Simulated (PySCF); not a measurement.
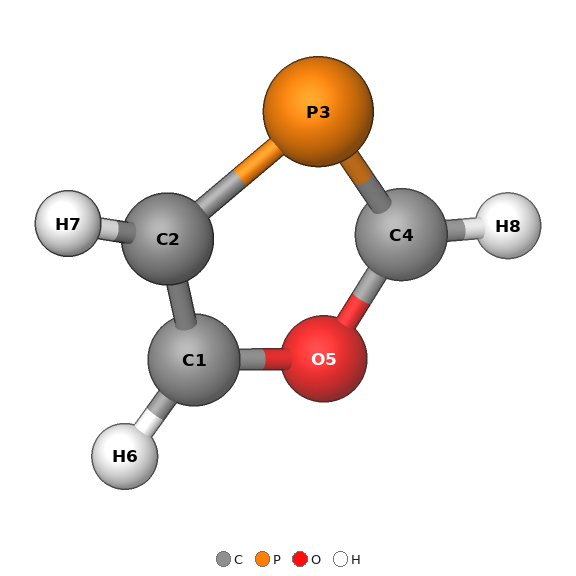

Computed geometry: GFN2-xTB optimisation. No frequency run is at hand to confirm it as a minimum. Method: B3LYP/pcJ-1 indirect spin-spin coupling, non-relativistic, gas phase (PySCF 2.14.0). Isotopes: 13C, 1H, 17O, 31P.

Give the spin–spin coupling constants of these pairs, with the number of bonds between them: C1/O5, C2/H7, C4/H8, O5/H6, C2/H8, P3/H6, H6/H7.

```csv
pair,bonds apart,J (Hz)
"C1, O5",1,23.0
"C2, H7",1,182.9
"C4, H8",1,202.5
"O5, H6",2,−24.4
"C2, H8",3,5.1
"P3, H6",3,3.3
"H6, H7",3,3.7
```

The geometry is semi-empirical. Around P such bond lengths and angles can be off by a tenth of an ångström or more and by several degrees, and values that hang on the shape move with them.

Cost: the B3LYP/pcJ-1 indirect spin-spin coupling run behind this (8 atoms in its input) needed 42 s (wall time) on one thread (processor not recorded).
